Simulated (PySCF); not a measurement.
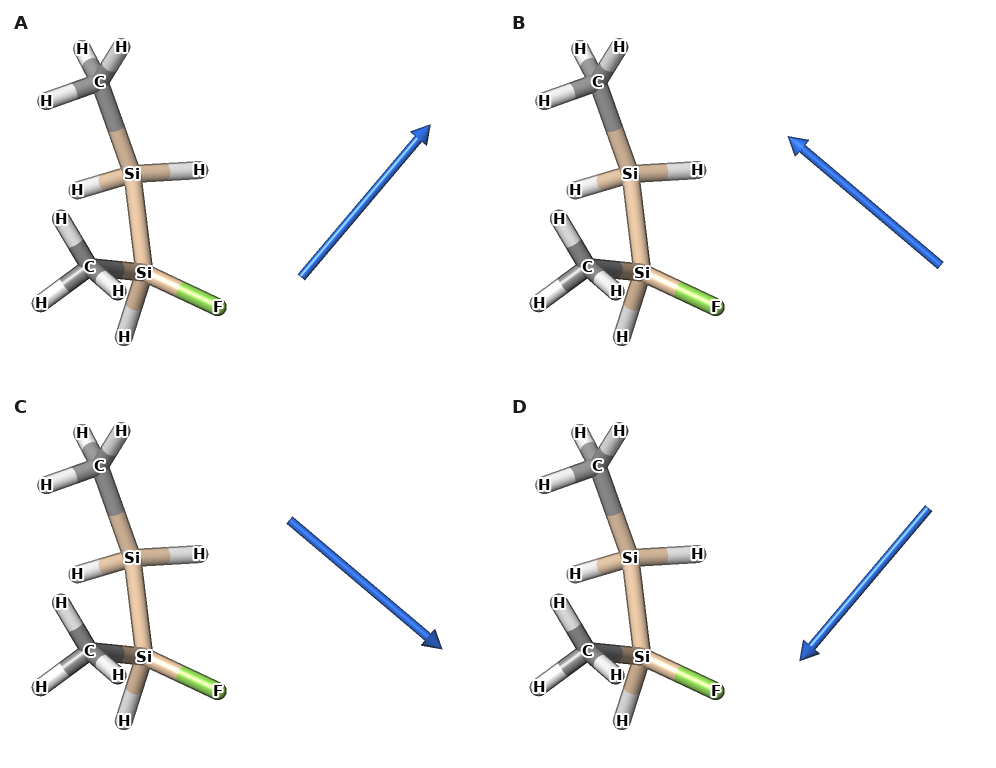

The same molecule four times, each with an arrow. Geometry: a frame of a GFN2-xTB molecular-dynamics simulation, not a minimum. Level of theory: PBE0/pcSseg-1, gas phase (PySCF 2.14.0).

Question: Which arrow points along the dipole moment, from the negative to the positive end?

Answer: B. The dipole moment is 2.44 D.

The PBE0/pcSseg-1 NMR shielding run behind this (14 atoms in its input) took 5.5 s of wall time on one thread of AMD EPYC 9R45, with a peak memory of 0.73 GiB. The host was shared with other jobs.
